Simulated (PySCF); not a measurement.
```xyz
13
charge 0, multiplicity 1
F     2.9503   -0.9327    0.7698
C     2.4583   -0.2559   -0.2958
F     3.1652   -0.7591   -1.3924
O     1.1252   -0.4667   -0.5961
C     0.1607    0.3893    0.2103
O    -0.9517    0.6047   -0.3870
Ge   -2.5778    0.3478   -0.8617
H     2.6453    0.7964   -0.2214
H     0.1260   -0.2867    1.2056
H     0.9474    1.3500    0.5468
H    -3.3647    0.2469    0.4187
H    -2.3428    1.8754   -1.2790
H    -2.4648   -1.1068   -1.0753
```

Geometry: a frame of a GFN2-xTB molecular-dynamics simulation, not a minimum.

Work out the structure from the coordinates.

Formula C₂H₆F₂GeO₂. SMILES: `FC(F)OC[O][GeH3]`. Among its groups: ether, C–F bond. Coordination, clear cases only: 2 C tetrahedral; 2 O bent.

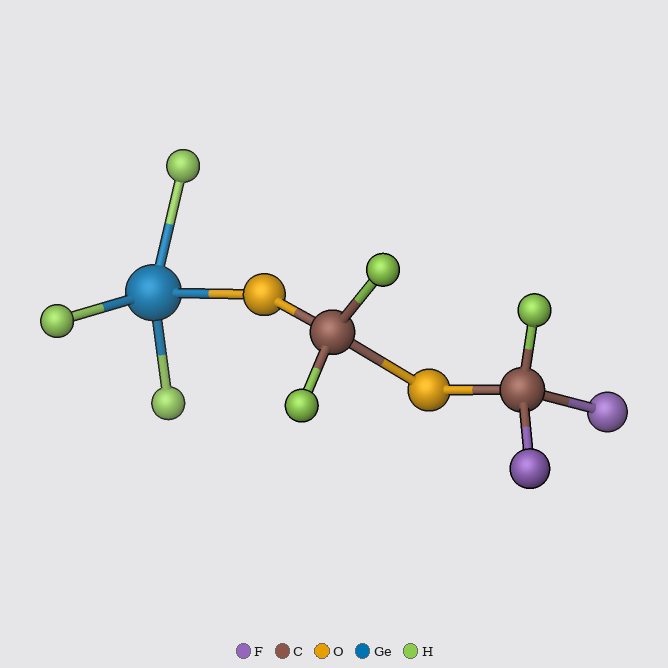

Run time: the PBE0/pcSseg-1 NMR shielding run behind this (13 atoms in its input) needed 50 s of wall time on one thread (processor not recorded).
